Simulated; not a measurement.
## Single-point calculation, with input and output: Nb3N

System: Nb3N (8 atoms in the cell).
Method: DFT, PBE, plane waves, PAW, no spin polarisation.

The structure was made by swapping elements on the sites of another compound; it need not be a known phase. Figures and captions count atoms from 1; the log counts them from 0 in places.

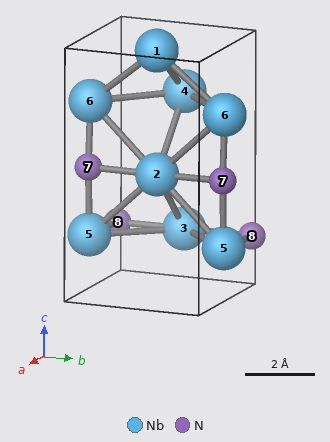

Fig. 1: The structure (ball-and-stick view of the cell of the calculation, seen slightly off an axis; atoms are numbered from 1 in the order of the input).

## Results in brief

- outcome: converged
- space group (tolerance 0.01 Å): Pm (6)
- electrons treated: 88
- free energy: −28080.1643 eV
- Fermi energy: 14.538 eV
- gap on the k-point mesh: none (metallic)
- pressure: −0.05 GPa
- largest force (length of the vector): 0.043 eV/Å
- hardware: 1 thread of Intel Xeon (Granite Rapids), 192 GiB of memory available, shared host
- wall time: 37 s
- peak memory: 0.85 GiB

## Notes

Settings chosen away from the usual ones: basis.ecutwfc set to 300 eV (from 420); basis.ecutrho_ratio set to 8. These settings are looser than, or depart from, a standard set-up, so the numbers are not reference values for this system. The program warns: the cutoff is below the recommended one.

## Input file
```yaml
crystal:
  lattice:
    - [4.2030618217, 0.0, 0.0032604668]
    - [0.0, 4.2942724221, 0.0]
    - [-0.0499602985, 0.0, 7.6657506421]
  atoms:
    - { symbol: Nb, position: [0.5640806927, 0.5, 0.963435598] }
    - { symbol: Nb, position: [0.5522346944, 0.5, 0.473363537] }
    - { symbol: Nb, position: [0.0684034787, 0.5, 0.1997589976] }
    - { symbol: Nb, position: [0.067859964, 0.5, 0.7411723458] }
    - { symbol: Nb, position: [0.5598576919, 0.0, 0.2103403329] }
    - { symbol: Nb, position: [0.5462565492, 0.0, 0.7355384509] }
    - { symbol: "N", position: [0.5804667686, 0.0, 0.479198914] }
    - { symbol: "N", position: [0.0608401607, 0.0, 0.1971918237] }
basis:
  ecutwfc: "300 eV"
  ecutrho_ratio: 8
kpoints:
  mp_grid: { grid: [10, 10, 6] }
hamiltonian:
  xc: pbe
scf:
  occupations: { method: gaussian, width: 0.1 }
output:
  forces: true
  eigenvalues: true
  stress: true
```

Command:
```bash
dft run input.yaml --threads 1 --pin off --max-ram 2560MiB --backend cpu --events-out ev --progress --plain --runs-dir out
```

## The program's output
```
Warning: basis.ecutwfc = 300 eV is below the records' recommended 420 eV, and the density's cutoff is lower with it unless basis.ecutrho_ratio is high enough to keep the records' density cutoff: compare with a run at a higher cutoff
Engine: dft, x86_64-unknown-linux-gnu
Pseudopotentials: kind: paw
Pseudopotential: Nb, paw, valence charge 13, recommended cutoff 420 eV (normal), Nb.paw
Pseudopotential: N, paw, valence charge 5, recommended cutoff 420 eV (normal), N.paw
Functional definition: PBE
  parameter kappa = 0.804
  parameter beta = 0.06672455060314922
  exchange = pbe_x(kappa = kappa, mu = beta*pi^2/3)
  correlation = pbe_c(beta = beta)
Crystal: 8 atoms, lattice volume = 138.361 Å³
Basis set: ecut = 300 eV, 1621 PW (Γ), exchange–correlation on 72×72×128 points (8 copies of the dense FFT grid, shifted against one another)
Bands: 53, of which v1, the nominal top of the filled ones, is band 44 counted from 1 (43 counted from 0)
Symmetry: 2 space group operations
Space group: Pm (ITA 6), of the structure as read, at distance tolerance 5.2e-5 Å
k-points: 192 of 600 (time reversal used)
Non-local potential: Nb, projectors of the file, l = 0: 3, l = 1: 2, l = 2: 2, l = 3: 1
Non-local potential: N, projectors of the file, l = 0: 2, l = 1: 2, l = 2: 1
PAW form: soft (Blöchl's): semilocal exchange-correlation on the pseudo side does not see the compensation charge
PAW one-centre angular grid: Nb, 590 points (default); XC on 64 Gauss nodes
PAW one-centre angular grid: N, 110 points (default); XC on 64 Gauss nodes
Initial density: superposition of atomic densities (neutral atoms: chi_scale 0, normalization atom), corrected by the library's trained network
Initial wavefunctions: pseudopotential atomic-orbital guess
Functional: x = pbe(κ = 0.804, μ = 0.2195149727645171), c = pbe(β = 0.06672455060314922)
SCF iter   1: F=—  HF=-28080.262133 eV  |F-HF|=—  |Δ(HF+E_count)|=         —  Δρ=1.47e-2  dr2=1.37e0  ethr=1.77e-3  ⟨swp⟩=5.8  Hψ=39700  notcnv=0
preconditioner: auto → Kerker (q_TF=auto, 2.530 Å⁻¹)  [metal: Δε(μ)=0.000 eV  Ē_g=5.060 eV  σ=0.100 eV  W_gap=0.00  n_scr=38 (ndim 8)  ℏωp=20.0 eV  f_vac=0.005  D(μ)=6.64/eV (n_scr^D=56)]
SCF iter   2: F=—  HF=-28080.188182 eV  |F-HF|=—  |Δ(HF+E_count)|=   7.40e-2  Δρ=7.01e-3  dr2=3.47e-1  ethr=1.56e-3  ⟨swp⟩=1.0  Hψ=11712  notcnv=0  defer=5
SCF iter   3: F=—  HF=-28080.165125 eV  |F-HF|=—  |Δ(HF+E_count)|=   2.31e-2  Δρ=1.33e-3  dr2=6.03e-3  ethr=3.94e-4  ⟨swp⟩=1.9  Hψ=10206  notcnv=0  defer=10
SCF iter   4: F=—  HF=-28080.164447 eV  |F-HF|=—  |Δ(HF+E_count)|=   6.78e-4  Δρ=5.49e-4  dr2=8.73e-4  ethr=6.86e-6  ⟨swp⟩=2.0  Hψ=13121  notcnv=0  defer=10
SCF iter   5: F=—  HF=-28080.164338 eV  |F-HF|=—  |Δ(HF+E_count)|=   1.08e-4  Δρ=1.80e-4  dr2=1.29e-4  ethr=9.92e-7  ⟨swp⟩=2.0  Hψ=13050  notcnv=0  defer=10
SCF iter   6: F=—  HF=-28080.164334 eV  |F-HF|=—  |Δ(HF+E_count)|=   4.09e-6  Δρ=6.51e-5  dr2=1.36e-5  ethr=1.47e-7  ⟨swp⟩=2.0  Hψ=12505  notcnv=0  defer=10
SCF iter   7: F=—  HF=-28080.164320 eV  |F-HF|=—  |Δ(HF+E_count)|=   1.38e-5  Δρ=2.14e-5  dr2=1.54e-6  ethr=1.55e-8  ⟨swp⟩=2.0  Hψ=13267  notcnv=0  defer=475
SCF iter   8: F=—  HF=-28080.164321 eV  |F-HF|=—  |Δ(HF+E_count)|=   5.15e-7  Δρ=7.34e-6  dr2=1.47e-7  ethr=1.75e-9  ⟨swp⟩=2.0  Hψ=13127  notcnv=0  defer=475
SCF iter   9: F=-28080.164321 eV  HF=-28080.164321 eV  |F-HF|=1.23e-9  |Δ(HF+E_count)|=   4.15e-8  Δρ=2.56e-6  dr2=1.52e-8  ethr=1.14e-10  ⟨swp⟩=11.4  Hψ=37267  notcnv=0
SCF 1 converged in 9 iterations: F = -28080.164321 eV  dr2 = 1.52e-8
  greatest PAW one-centre occupation: 0.998 electrons in one spin orbital (limit 2), on the Nb atom at site 4 (counted from 0), in its partial waves of l = 0
```

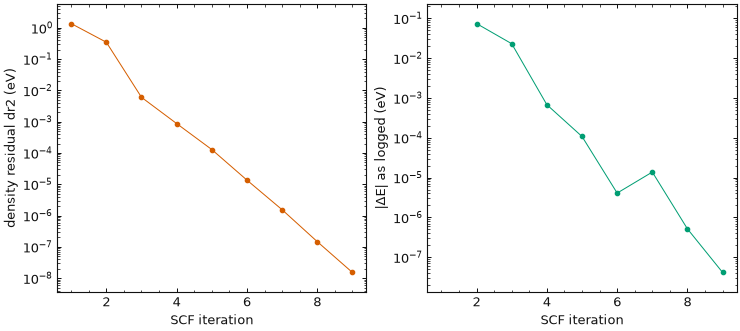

Fig. 2: Convergence of the self-consistent field: density residual dr2 and size of the energy change against the SCF iteration. The residual falls at every step.

```
SCF converged after 9 iterations
Free energy (F): -28080.164321 eV
Harris-Foulkes:  -28080.164321 eV  (|F-HF|=1.23e-9)
Internal energy: -28080.131327 eV  (E = F + TS)
E sigma→0 (E₀):  -28080.147824 eV
Entropy (-TS):   -0.032994 eV (-4.124 meV/atom)
Fermi energy:    14.538342 eV
--- Per-component energies (eV) ---
  E_band       = -630.767440
  E_kinetic    = 2628.484431
  E_local      = -5660.887529  (includes V_loc(G=0)·N_el)
  E_nonlocal   = 806.194585
  E_hartree    = 1852.368392
  E_xc         = -1171.616783
  E_vxc        = -1428.016864  (∫ρ·V_xc dr)
  E_paw        = -18692.419929  (= ΣΔE_a)
  E_vpaw       = -681.276415  (= ΣTr[D̂ρ^β])
  E_aug_tail   = 0.000035  (compensation charges beyond the density's cutoff)
  E_ewald      = -7842.254528
  E_smearing   = -0.032994  (= −TS)
  E_closure    = -0.000000  (closes the sum)
  Σ components = -28080.164321   (vs F -28080.164321, Δ=0.00e0)
--- Forces (eV/Å), atoms counted from 1 ---
  atom   1  Nb     0.00309889    -0.00000000     0.00647106
  atom   2  Nb    -0.00801985    -0.00000000     0.00063286
  atom   3  Nb     0.00716002    -0.00000000    -0.00198308
  atom   4  Nb     0.00364994     0.00000000     0.00161771
  atom   5  Nb    -0.00657113     0.00000000     0.01490687
  atom   6  Nb    -0.00136928    -0.00000000    -0.04256609
  atom   7  N     -0.00372173    -0.00000000     0.04200331
  atom   8  N      0.00577371    -0.00000000    -0.02103789
  max |Σ_I F_I| component: 4.47e-5 eV/Å
--- Stress (GPa, compression-positive) ---
       -0.059670      -0.000000       0.013990
       -0.000000       0.152165       0.000000
        0.013990       0.000000      -0.252033
  P = ⅓ Tr σ = -0.0532 GPa (-0.532 kbar)
--- Band table (eV; the first three rows and the last of 192) ---
  k-point 0: bands = ["-40.4276", "-40.3000", "-40.2210", "-40.1741", "-40.0280", "-39.4452", "-16.8594", "-16.8184", "-16.7891", "-16.5944", "-16.5804", "-16.5670", "-16.4246", "-16.4048", "-16.3335", "-16.2682", "-16.1684", "-16.1428", "-16.0496", "-15.9941", "-15.9256", "-15.4919", "-15.3766", "-15.3244", "-0.3545", "-0.0388", "9.3577", "10.0439", "10.8229", "10.8959", "10.9870", "11.3811", "11.5739", "11.8584", "12.0467", "12.1399", "12.3216", "12.4195", "12.4776", "12.6051", "13.3452", "14.1905", "14.3867", "14.6254", "14.6850", "14.8613", "15.4407", "16.2510", "16.4880", "16.5238", "16.8007", "16.9130", "17.0649"]
  k-point 1: bands = ["-40.4265", "-40.3029", "-40.2195", "-40.1739", "-40.0280", "-39.4453", "-16.8501", "-16.8086", "-16.7817", "-16.6095", "-16.5984", "-16.5938", "-16.4110", "-16.4036", "-16.3469", "-16.2574", "-16.1620", "-16.1297", "-16.0480", "-15.9847", "-15.9218", "-15.5002", "-15.3796", "-15.3276", "-0.3484", "-0.0405", "9.4166", "9.9174", "10.8291", "10.8717", "11.0219", "11.2568", "11.6917", "11.8808", "12.1142", "12.1918", "12.3185", "12.4121", "12.4876", "12.5491", "13.4086", "14.0230", "14.0804", "14.1498", "14.9375", "15.4335", "15.5197", "16.1855", "16.4492", "16.6640", "16.9702", "17.0275", "17.0592"]
  k-point 2: bands = ["-40.4240", "-40.3086", "-40.2167", "-40.1735", "-40.0278", "-39.4453", "-16.8269", "-16.7833", "-16.7613", "-16.6477", "-16.6430", "-16.6360", "-16.4016", "-16.3913", "-16.3595", "-16.2513", "-16.1595", "-16.0916", "-16.0448", "-15.9666", "-15.9135", "-15.5180", "-15.3853", "-15.3339", "-0.3359", "-0.0440", "9.4514", "9.8929", "10.6534", "10.8323", "11.0253", "11.1325", "11.9516", "11.9693", "12.2390", "12.2933", "12.3216", "12.4044", "12.4298", "12.5576", "13.2063", "13.5517", "13.8722", "14.0558", "15.2740", "15.6885", "15.7057", "16.2652", "16.5582", "16.8484", "16.9756", "17.1299", "17.3545"]
  k-point 191: bands = ["-40.3825", "-40.2819", "-40.2079", "-40.2024", "-40.0425", "-39.4767", "-16.9723", "-16.9189", "-16.9046", "-16.8602", "-16.6682", "-16.6525", "-16.5488", "-16.5484", "-16.2022", "-16.0775", "-16.0549", "-16.0489", "-15.9247", "-15.8842", "-15.8652", "-15.4353", "-15.3649", "-15.3363", "0.6302", "1.6427", "8.5448", "8.7020", "8.7143", "9.1436", "9.3675", "10.7593", "11.9020", "11.9761", "12.3864", "12.6333", "12.7133", "13.0363", "13.7621", "14.0080", "14.2007", "14.2510", "14.6024", "14.8193", "14.8954", "14.9419", "15.7851", "15.8878", "16.2535", "16.4569", "16.6386", "17.0023", "17.0255"]
```
